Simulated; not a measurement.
# CH4OSSi: molecular dynamics (part 1 of 4)

The run: molecular dynamics of CH4OSSi. Method and program: RKS r2SCAN-D4/def2-SVP.

It belongs to a series of runs on one base structure; here: dynamics from the highest image of the converged band.

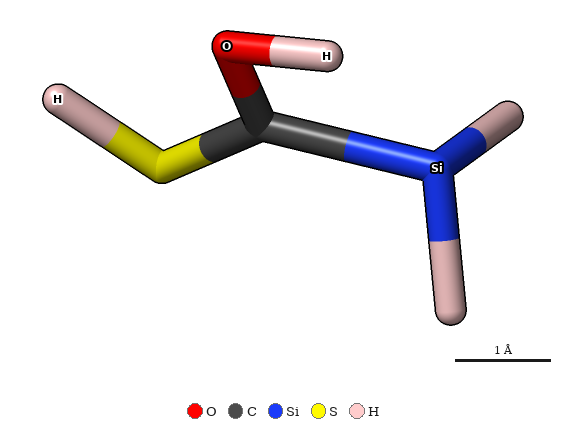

**Figure 1.** The structure as given in the input (stick view, seen at a tilt). Bond lengths as drawn: C–O 1.28 Å, C–S 1.71 Å, C–Si 1.96 Å, H–O 1.21 Å, H–S 1.36 Å and H–Si 1.51 Å.

## The input
```yaml
crystal:
  periodic: [false, false, false]
  atoms:
    - { symbol: O, position_ang: [-1.373285, 0.525516, -0.354525] }
    - { symbol: C, position_ang: [-0.385298, -0.236543, -0.091667] }
    - { symbol: Si, position_ang: [1.040305, 1.007965, 0.435445] }
    - { symbol: S, position_ang: [-0.500004, -1.933329, -0.263071] }
    - { symbol: H, position_ang: [-0.755547, 1.512843, -0.036479] }
    - { symbol: H, position_ang: [2.045202, 0.752242, -0.668599] }
    - { symbol: H, position_ang: [1.735286, 0.377256, 1.621818] }
    - { symbol: H, position_ang: [-1.806668, -2.005951, -0.642925] }
basis:
  gaussian: { orbitals: def2-SVP }
hamiltonian:
  xc: r2scan
  dispersion: d4
md:
  timestep: 0.5
  n_steps: 200
  ensemble: nve
  temperature: 300.0
  initial_velocities: maxwell_boltzmann
  seed: 5550
```

Machine: 2 threads of Intel Xeon (Sapphire Rapids), 16 GiB of memory available, shared host.

Launched with:
```bash
dft run input.yaml --threads 2 --pin off --max-ram 3072MiB --backend cpu --events-out ev --progress --plain --runs-dir out
```

## Output
```
Engine: dft, x86_64-unknown-linux-gnu
Functional definition: r2SCAN
  parameter k0 = 0.174
  parameter k1 = 0.065
  parameter a1 = 4.9479
  exchange = r2scan_x(k0 = k0, k1 = k1, a1 = a1)
  correlation = r2scan_c
934 factors; their error is unknown
mean field evaluation 1: about -21844.1002 eV, gradient 4.1e1 eV
mean field evaluation 2: about -21823.5602 eV, gradient 1.0e2 eV
mean field evaluation 4: about -21847.8365 eV, gradient 9.6e0 eV
mean field evaluation 8: about -21848.0516 eV, gradient 1.2e-1 eV
mean field evaluation 16: about -21847.9857 eV, gradient 9.3e-5 eV
mean field -21847.98568042 eV, -802.8986646588 hartree, gradient 2.8e-5 eV, S^2 0.000000; 0 other end points of the search recorded, 0 dependent functions left out
the calculation of the forces begins
reference -21847.98568922 eV, -802.8986649821 hartree; 24, 24 occupied and 60, 60 virtual orbitals, 934 factors
md step     0: t =     0.00 fs  T =   300.0 K  F+E_penalty+E_count = -21848.03029961 eV  E_kin = 0.232668 eV  conserved = -21847.79763162 eV  (28 SCF iters)
these checks for a lower state are left out or cut short: starts, cluster_reference, orbital_swaps, neighbouring_geometries, increment
934 factors; their error is unknown
mean field -21847.98348598 eV, -802.8985840147 hartree, gradient 1.1e-5 eV, S^2 0.000000; 0 other end points of the search recorded, 0 dependent functions left out
the calculation of the forces begins
reference -21847.98349476 eV, -802.8985843373 hartree; 24, 24 occupied and 60, 60 virtual orbitals, 934 factors
md step     1: t =     0.50 fs  T =   297.1 K  F+E_penalty+E_count = -21848.02804855 eV  E_kin = 0.230433 eV  conserved = -21847.79761512 eV  (32 SCF iters)
[... from here on the SCF iterations and repeated set-up lines of each step are left out, up to the last step ...]
md step     2: t =     1.00 fs  T =   288.5 K  F+E_penalty+E_count = -21848.02134497 eV  E_kin = 0.223775 eV  conserved = -21847.79756986 eV  (31 SCF iters)
md step     3: t =     1.50 fs  T =   275.2 K  F+E_penalty+E_count = -21848.01090144 eV  E_kin = 0.213401 eV  conserved = -21847.79750043 eV  (33 SCF iters)
md step     4: t =     2.00 fs  T =   258.4 K  F+E_penalty+E_count = -21847.99780888 eV  E_kin = 0.200394 eV  conserved = -21847.79741523 eV  (32 SCF iters)
md step     5: t =     2.50 fs  T =   239.9 K  F+E_penalty+E_count = -21847.98340135 eV  E_kin = 0.186075 eV  conserved = -21847.79732599 eV  (32 SCF iters)
md step     6: t =     3.00 fs  T =   221.6 K  F+E_penalty+E_count = -21847.96908352 eV  E_kin = 0.171840 eV  conserved = -21847.79724349 eV  (32 SCF iters)
md step     7: t =     3.50 fs  T =   205.0 K  F+E_penalty+E_count = -21847.95615717 eV  E_kin = 0.158980 eV  conserved = -21847.79717707 eV  (33 SCF iters)
md step     8: t =     4.00 fs  T =   191.5 K  F+E_penalty+E_count = -21847.94567250 eV  E_kin = 0.148540 eV  conserved = -21847.79713269 eV  (32 SCF iters)
md step     9: t =     4.50 fs  T =   182.1 K  F+E_penalty+E_count = -21847.93833334 eV  E_kin = 0.141221 eV  conserved = -21847.79711217 eV  (32 SCF iters)
md step    10: t =     5.00 fs  T =   177.1 K  F+E_penalty+E_count = -21847.93446981 eV  E_kin = 0.137357 eV  conserved = -21847.79711253 eV  (32 SCF iters)
md step    11: t =     5.50 fs  T =   176.6 K  F+E_penalty+E_count = -21847.93408072 eV  E_kin = 0.136953 eV  conserved = -21847.79712745 eV  (32 SCF iters)
md step    12: t =     6.00 fs  T =   180.2 K  F+E_penalty+E_count = -21847.93693007 eV  E_kin = 0.139781 eV  conserved = -21847.79714868 eV  (32 SCF iters)
md step    13: t =     6.50 fs  T =   187.6 K  F+E_penalty+E_count = -21847.94267558 eV  E_kin = 0.145508 eV  conserved = -21847.79716802 eV  (32 SCF iters)
md step    14: t =     7.00 fs  T =   198.3 K  F+E_penalty+E_count = -21847.95100334 eV  E_kin = 0.153826 eV  conserved = -21847.79717704 eV  (33 SCF iters)
md step    15: t =     7.50 fs  T =   212.2 K  F+E_penalty+E_count = -21847.96175432 eV  E_kin = 0.164584 eV  conserved = -21847.79717049 eV  (33 SCF iters)
md step    16: t =     8.00 fs  T =   229.4 K  F+E_penalty+E_count = -21847.97501971 eV  E_kin = 0.177876 eV  conserved = -21847.79714354 eV  (32 SCF iters)
md step    17: t =     8.50 fs  T =   250.3 K  F+E_penalty+E_count = -21847.99121079 eV  E_kin = 0.194116 eV  conserved = -21847.79709487 eV  (29 SCF iters)
md step    18: t =     9.00 fs  T =   276.0 K  F+E_penalty+E_count = -21848.01109049 eV  E_kin = 0.214066 eV  conserved = -21847.79702474 eV  (31 SCF iters)
md step    19: t =     9.50 fs  T =   308.0 K  F+E_penalty+E_count = -21848.03577696 eV  E_kin = 0.238841 eV  conserved = -21847.79693594 eV  (32 SCF iters)
md step    20: t =    10.00 fs  T =   348.0 K  F+E_penalty+E_count = -21848.06671637 eV  E_kin = 0.269884 eV  conserved = -21847.79683192 eV  (31 SCF iters)
md step    21: t =    10.50 fs  T =   398.3 K  F+E_penalty+E_count = -21848.10563583 eV  E_kin = 0.308918 eV  conserved = -21847.79671784 eV  (31 SCF iters)
md step    22: t =    11.00 fs  T =   461.4 K  F+E_penalty+E_count = -21848.15447434 eV  E_kin = 0.357874 eV  conserved = -21847.79660037 eV  (32 SCF iters)
md step    23: t =    11.50 fs  T =   540.0 K  F+E_penalty+E_count = -21848.21529065 eV  E_kin = 0.418801 eV  conserved = -21847.79648918 eV  (31 SCF iters)
md step    24: t =    12.00 fs  T =   636.6 K  F+E_penalty+E_count = -21848.29012748 eV  E_kin = 0.493728 eV  conserved = -21847.79639972 eV  (31 SCF iters)
md step    25: t =    12.50 fs  T =   753.6 K  F+E_penalty+E_count = -21848.38080503 eV  E_kin = 0.584457 eV  conserved = -21847.79634847 eV  (31 SCF iters)
md step    26: t =    13.00 fs  T =   892.6 K  F+E_penalty+E_count = -21848.48866671 eV  E_kin = 0.692304 eV  conserved = -21847.79636309 eV  (31 SCF iters)
md step    27: t =    13.50 fs  T =  1054.4 K  F+E_penalty+E_count = -21848.61421976 eV  E_kin = 0.817754 eV  conserved = -21847.79646546 eV  (31 SCF iters, 3 dispersion substeps)
md step    28: t =    14.00 fs  T =  1237.8 K  F+E_penalty+E_count = -21848.75671205 eV  E_kin = 0.960018 eV  conserved = -21847.79669420 eV  (31 SCF iters, 3 dispersion substeps)
md step    29: t =    14.50 fs  T =  1439.8 K  F+E_penalty+E_count = -21848.91371317 eV  E_kin = 1.116654 eV  conserved = -21847.79705892 eV  (31 SCF iters, 3 dispersion substeps)
md step    30: t =    15.00 fs  T =  1654.6 K  F+E_penalty+E_count = -21849.08083455 eV  E_kin = 1.283276 eV  conserved = -21847.79755837 eV  (31 SCF iters, 3 dispersion substeps)
md step    31: t =    15.50 fs  T =  1874.4 K  F+E_penalty+E_count = -21849.25180565 eV  E_kin = 1.453696 eV  conserved = -21847.79810934 eV  (31 SCF iters, 3 dispersion substeps)
md step    32: t =    16.00 fs  T =  2089.8 K  F+E_penalty+E_count = -21849.41937159 eV  E_kin = 1.620739 eV  conserved = -21847.79863286 eV  (31 SCF iters, 3 dispersion substeps)
md step    33: t =    16.50 fs  T =  2291.8 K  F+E_penalty+E_count = -21849.57646661 eV  E_kin = 1.777457 eV  conserved = -21847.79900981 eV  (31 SCF iters, 3 dispersion substeps)
md step    34: t =    17.00 fs  T =  2473.7 K  F+E_penalty+E_count = -21849.71773191 eV  E_kin = 1.918523 eV  conserved = -21847.79920905 eV  (30 SCF iters, 3 dispersion substeps)
md step    35: t =    17.50 fs  T =  2631.7 K  F+E_penalty+E_count = -21849.84024214 eV  E_kin = 2.041031 eV  conserved = -21847.79921152 eV  (30 SCF iters, 3 dispersion substeps)
md step    36: t =    18.00 fs  T =  2764.9 K  F+E_penalty+E_count = -21849.94344635 eV  E_kin = 2.144312 eV  conserved = -21847.79913440 eV  (29 SCF iters, 3 dispersion substeps)
md step    37: t =    18.50 fs  T =  2873.7 K  F+E_penalty+E_count = -21850.02787767 eV  E_kin = 2.228764 eV  conserved = -21847.79911409 eV  (30 SCF iters, 3 dispersion substeps)
md step    38: t =    19.00 fs  T =  2958.1 K  F+E_penalty+E_count = -21850.09345849 eV  E_kin = 2.294209 eV  conserved = -21847.79924960 eV  (30 SCF iters, 3 dispersion substeps)
md step    39: t =    19.50 fs  T =  3015.5 K  F+E_penalty+E_count = -21850.13827780 eV  E_kin = 2.338733 eV  conserved = -21847.79954480 eV  (30 SCF iters, 3 dispersion substeps)
md step    40: t =    20.00 fs  T =  3041.2 K  F+E_penalty+E_count = -21850.15857200 eV  E_kin = 2.358666 eV  conserved = -21847.79990583 eV  (30 SCF iters, 3 dispersion substeps)
md step    41: t =    20.50 fs  T =  3029.7 K  F+E_penalty+E_count = -21850.14993826 eV  E_kin = 2.349739 eV  conserved = -21847.80019901 eV  (29 SCF iters, 3 dispersion substeps)
md step    42: t =    21.00 fs  T =  2976.8 K  F+E_penalty+E_count = -21850.10903850 eV  E_kin = 2.308722 eV  conserved = -21847.80031604 eV  (31 SCF iters, 3 dispersion substeps)
md step    43: t =    21.50 fs  T =  2881.4 K  F+E_penalty+E_count = -21850.03495264 eV  E_kin = 2.234730 eV  conserved = -21847.80022311 eV  (30 SCF iters, 3 dispersion substeps)
md step    44: t =    22.00 fs  T =  2746.0 K  F+E_penalty+E_count = -21849.92962195 eV  E_kin = 2.129675 eV  conserved = -21847.79994722 eV  (30 SCF iters, 3 dispersion substeps)
md step    45: t =    22.50 fs  T =  2576.1 K  F+E_penalty+E_count = -21849.79747915 eV  E_kin = 1.997936 eV  conserved = -21847.79954282 eV  (32 SCF iters, 3 dispersion substeps)
md step    46: t =    23.00 fs  T =  2379.7 K  F+E_penalty+E_count = -21849.64468147 eV  E_kin = 1.845605 eV  conserved = -21847.79907621 eV  (32 SCF iters, 3 dispersion substeps)
md step    47: t =    23.50 fs  T =  2165.7 K  F+E_penalty+E_count = -21849.47825043 eV  E_kin = 1.679654 eV  conserved = -21847.79859602 eV  (32 SCF iters, 3 dispersion substeps)
md step    48: t =    24.00 fs  T =  1943.4 K  F+E_penalty+E_count = -21849.30536638 eV  E_kin = 1.507228 eV  conserved = -21847.79813853 eV  (32 SCF iters, 3 dispersion substeps)
md step    49: t =    24.50 fs  T =  1721.5 K  F+E_penalty+E_count = -21849.13284263 eV  E_kin = 1.335119 eV  conserved = -21847.79772330 eV  (32 SCF iters, 3 dispersion substeps)
md step    50: t =    25.00 fs  T =  1507.9 K  F+E_penalty+E_count = -21848.96681168 eV  E_kin = 1.169452 eV  conserved = -21847.79735955 eV  (32 SCF iters, 3 dispersion substeps)
md step    51: t =    25.50 fs  T =  1309.5 K  F+E_penalty+E_count = -21848.81262174 eV  E_kin = 1.015573 eV  conserved = -21847.79704886 eV  (33 SCF iters, 3 dispersion substeps)
md step    52: t =    26.00 fs  T =  1132.2 K  F+E_penalty+E_count = -21848.67487063 eV  E_kin = 0.878079 eV  conserved = -21847.79679179 eV  (32 SCF iters, 3 dispersion substeps)
md step    53: t =    26.50 fs  T =   981.0 K  F+E_penalty+E_count = -21848.55742303 eV  E_kin = 0.760834 eV  conserved = -21847.79658908 eV  (32 SCF iters, 3 dispersion substeps)
md step    54: t =    27.00 fs  T =   859.9 K  F+E_penalty+E_count = -21848.46336936 eV  E_kin = 0.666929 eV  conserved = -21847.79644029 eV  (33 SCF iters, 3 dispersion substeps)
md step    55: t =    27.50 fs  T =   771.9 K  F+E_penalty+E_count = -21848.39498900 eV  E_kin = 0.598645 eV  conserved = -21847.79634396 eV  (29 SCF iters, 3 dispersion substeps)
md step    56: t =    28.00 fs  T =   718.8 K  F+E_penalty+E_count = -21848.35375021 eV  E_kin = 0.557453 eV  conserved = -21847.79629751 eV  (34 SCF iters, 3 dispersion substeps)
md step    57: t =    28.50 fs  T =   701.5 K  F+E_penalty+E_count = -21848.34034455 eV  E_kin = 0.544048 eV  conserved = -21847.79629650 eV  (33 SCF iters, 3 dispersion substeps)
md step    58: t =    29.00 fs  T =   720.0 K  F+E_penalty+E_count = -21848.35475652 eV  E_kin = 0.558418 eV  conserved = -21847.79633827 eV  (34 SCF iters, 3 dispersion substeps)
md step    59: t =    29.50 fs  T =   773.5 K  F+E_penalty+E_count = -21848.39634353 eV  E_kin = 0.599920 eV  conserved = -21847.79642336 eV  (32 SCF iters, 3 dispersion substeps)
md step    60: t =    30.00 fs  T =   860.4 K  F+E_penalty+E_count = -21848.46385437 eV  E_kin = 0.667293 eV  conserved = -21847.79656131 eV  (32 SCF iters, 3 dispersion substeps)
md step    61: t =    30.50 fs  T =   978.0 K  F+E_penalty+E_count = -21848.55525534 eV  E_kin = 0.758482 eV  conserved = -21847.79677306 eV  (32 SCF iters, 3 dispersion substeps)
md step    62: t =    31.00 fs  T =  1122.1 K  F+E_penalty+E_count = -21848.66736978 eV  E_kin = 0.870281 eV  conserved = -21847.79708849 eV  (32 SCF iters, 3 dispersion substeps)
md step    63: t =    31.50 fs  T =  1286.7 K  F+E_penalty+E_count = -21848.79546000 eV  E_kin = 0.997911 eV  conserved = -21847.79754946 eV  (32 SCF iters, 3 dispersion substeps)
md step    64: t =    32.00 fs  T =  1462.9 K  F+E_penalty+E_count = -21848.93277200 eV  E_kin = 1.134585 eV  conserved = -21847.79818696 eV  (32 SCF iters, 3 dispersion substeps)
md step    65: t =    32.50 fs  T =  1639.1 K  F+E_penalty+E_count = -21849.07021047 eV  E_kin = 1.271197 eV  conserved = -21847.79901344 eV  (32 SCF iters, 3 dispersion substeps)
md step    66: t =    33.00 fs  T =  1800.6 K  F+E_penalty+E_count = -21849.19644952 eV  E_kin = 1.396508 eV  conserved = -21847.79994179 eV  (32 SCF iters, 3 dispersion substeps)
md step    67: t =    33.50 fs  T =  1932.2 K  F+E_penalty+E_count = -21849.29931206 eV  E_kin = 1.498531 eV  conserved = -21847.80078141 eV  (33 SCF iters, 3 dispersion substeps)
md step    68: t =    34.00 fs  T =  2021.4 K  F+E_penalty+E_count = -21849.36891810 eV  E_kin = 1.567742 eV  conserved = -21847.80117617 eV  (30 SCF iters, 3 dispersion substeps)
md step    69: t =    34.50 fs  T =  2065.4 K  F+E_penalty+E_count = -21849.40261245 eV  E_kin = 1.601825 eV  conserved = -21847.80078778 eV  (31 SCF iters, 3 dispersion substeps)
md step    70: t =    35.00 fs  T =  2076.0 K  F+E_penalty+E_count = -21849.40958161 eV  E_kin = 1.610054 eV  conserved = -21847.79952755 eV  (31 SCF iters, 3 dispersion substeps)
md step    71: t =    35.50 fs  T =  2080.4 K  F+E_penalty+E_count = -21849.41130990 eV  E_kin = 1.613460 eV  conserved = -21847.79785001 eV  (30 SCF iters, 3 dispersion substeps)
md step    72: t =    36.00 fs  T =  2111.4 K  F+E_penalty+E_count = -21849.43423322 eV  E_kin = 1.637546 eV  conserved = -21847.79668746 eV  (31 SCF iters, 3 dispersion substeps)
md step    73: t =    36.50 fs  T =  2191.0 K  F+E_penalty+E_count = -21849.49607968 eV  E_kin = 1.699231 eV  conserved = -21847.79684837 eV  (30 SCF iters, 3 dispersion substeps)
md step    74: t =    37.00 fs  T =  2315.9 K  F+E_penalty+E_count = -21849.59445515 eV  E_kin = 1.796120 eV  conserved = -21847.79833545 eV  (30 SCF iters, 3 dispersion substeps)
md step    75: t =    37.50 fs  T =  2458.5 K  F+E_penalty+E_count = -21849.70699916 eV  E_kin = 1.906681 eV  conserved = -21847.80031849 eV  (31 SCF iters, 3 dispersion substeps)
md step    76: t =    38.00 fs  T =  2580.5 K  F+E_penalty+E_count = -21849.80321825 eV  E_kin = 2.001370 eV  conserved = -21847.80184793 eV  (33 SCF iters, 3 dispersion substeps)
md step    77: t =    38.50 fs  T =  2651.1 K  F+E_penalty+E_count = -21849.85854238 eV  E_kin = 2.056123 eV  conserved = -21847.80241973 eV  (32 SCF iters, 3 dispersion substeps)
md step    78: t =    39.00 fs  T =  2655.9 K  F+E_penalty+E_count = -21849.86195668 eV  E_kin = 2.059834 eV  conserved = -21847.80212282 eV  (33 SCF iters, 3 dispersion substeps)
md step    79: t =    39.50 fs  T =  2597.0 K  F+E_penalty+E_count = -21849.81541410 eV  E_kin = 2.014098 eV  conserved = -21847.80131601 eV  (33 SCF iters, 3 dispersion substeps)
md step    80: t =    40.00 fs  T =  2486.7 K  F+E_penalty+E_count = -21849.72896775 eV  E_kin = 1.928608 eV  conserved = -21847.80036006 eV  (33 SCF iters, 3 dispersion substeps)
md step    81: t =    40.50 fs  T =  2341.7 K  F+E_penalty+E_count = -21849.61558062 eV  E_kin = 1.816104 eV  conserved = -21847.79947687 eV  (33 SCF iters, 3 dispersion substeps)
md step    82: t =    41.00 fs  T =  2177.7 K  F+E_penalty+E_count = -21849.48765568 eV  E_kin = 1.688899 eV  conserved = -21847.79875697 eV  (33 SCF iters, 3 dispersion substeps)
md step    83: t =    41.50 fs  T =  2007.9 K  F+E_penalty+E_count = -21849.35543958 eV  E_kin = 1.557227 eV  conserved = -21847.79821260 eV  (33 SCF iters, 3 dispersion substeps)
md step    84: t =    42.00 fs  T =  1842.5 K  F+E_penalty+E_count = -21849.22676216 eV  E_kin = 1.428947 eV  conserved = -21847.79781527 eV  (33 SCF iters, 3 dispersion substeps)
md step    85: t =    42.50 fs  T =  1688.9 K  F+E_penalty+E_count = -21849.10738984 eV  E_kin = 1.309852 eV  conserved = -21847.79753759 eV  (33 SCF iters, 3 dispersion substeps)
md step    86: t =    43.00 fs  T =  1552.5 K  F+E_penalty+E_count = -21849.00137524 eV  E_kin = 1.204021 eV  conserved = -21847.79735401 eV  (33 SCF iters, 3 dispersion substeps)
md step    87: t =    43.50 fs  T =  1436.6 K  F+E_penalty+E_count = -21848.91138372 eV  E_kin = 1.114142 eV  conserved = -21847.79724176 eV  (32 SCF iters, 3 dispersion substeps)
md step    88: t =    44.00 fs  T =  1343.3 K  F+E_penalty+E_count = -21848.83902446 eV  E_kin = 1.041836 eV  conserved = -21847.79718889 eV  (33 SCF iters, 3 dispersion substeps)
md step    89: t =    44.50 fs  T =  1273.7 K  F+E_penalty+E_count = -21848.78504442 eV  E_kin = 0.987858 eV  conserved = -21847.79718667 eV  (33 SCF iters, 3 dispersion substeps)
md step    90: t =    45.00 fs  T =  1227.8 K  F+E_penalty+E_count = -21848.74945096 eV  E_kin = 0.952225 eV  conserved = -21847.79722582 eV  (33 SCF iters, 3 dispersion substeps)
md step    91: t =    45.50 fs  T =  1204.8 K  F+E_penalty+E_count = -21848.73165979 eV  E_kin = 0.934364 eV  conserved = -21847.79729574 eV  (32 SCF iters, 3 dispersion substeps)
md step    92: t =    46.00 fs  T =  1203.4 K  F+E_penalty+E_count = -21848.73072290 eV  E_kin = 0.933342 eV  conserved = -21847.79738076 eV  (32 SCF iters, 3 dispersion substeps)
md step    93: t =    46.50 fs  T =  1222.5 K  F+E_penalty+E_count = -21848.74560883 eV  E_kin = 0.948129 eV  conserved = -21847.79747989 eV  (30 SCF iters, 3 dispersion substeps)
md step    94: t =    47.00 fs  T =  1260.6 K  F+E_penalty+E_count = -21848.77526077 eV  E_kin = 0.977655 eV  conserved = -21847.79760603 eV  (32 SCF iters, 3 dispersion substeps)
md step    95: t =    47.50 fs  T =  1315.8 K  F+E_penalty+E_count = -21848.81825550 eV  E_kin = 1.020443 eV  conserved = -21847.79781240 eV  (33 SCF iters, 3 dispersion substeps)
md step    96: t =    48.00 fs  T =  1384.5 K  F+E_penalty+E_count = -21848.87196330 eV  E_kin = 1.073774 eV  conserved = -21847.79818960 eV  (33 SCF iters, 3 dispersion substeps)
md step    97: t =    48.50 fs  T =  1460.2 K  F+E_penalty+E_count = -21848.93134132 eV  E_kin = 1.132505 eV  conserved = -21847.79883600 eV  (33 SCF iters, 3 dispersion substeps)
md step    98: t =    49.00 fs  T =  1531.6 K  F+E_penalty+E_count = -21848.98765640 eV  E_kin = 1.187841 eV  conserved = -21847.79981531 eV  (32 SCF iters, 3 dispersion substeps)
md step    99: t =    49.50 fs  T =  1582.0 K  F+E_penalty+E_count = -21849.02795772 eV  E_kin = 1.226950 eV  conserved = -21847.80100812 eV  (32 SCF iters, 3 dispersion substeps)
md step   100: t =    50.00 fs  T =  1592.5 K  F+E_penalty+E_count = -21849.03710606 eV  E_kin = 1.235092 eV  conserved = -21847.80201452 eV  (31 SCF iters, 3 dispersion substeps)
md step   101: t =    50.50 fs  T =  1549.5 K  F+E_penalty+E_count = -21849.00393837 eV  E_kin = 1.201761 eV  conserved = -21847.80217709 eV  (32 SCF iters, 3 dispersion substeps)
md step   102: t =    51.00 fs  T =  1457.2 K  F+E_penalty+E_count = -21848.93101000 eV  E_kin = 1.130155 eV  conserved = -21847.80085452 eV  (32 SCF iters, 3 dispersion substeps)
```

The r2SCAN-D4/def2-SVP dynamics run behind this (8 atoms in its input) needed 4.7 min on 2 threads of Intel Xeon Platinum 8488C (Sapphire Rapids). The machine was shared, and the program was a development build.
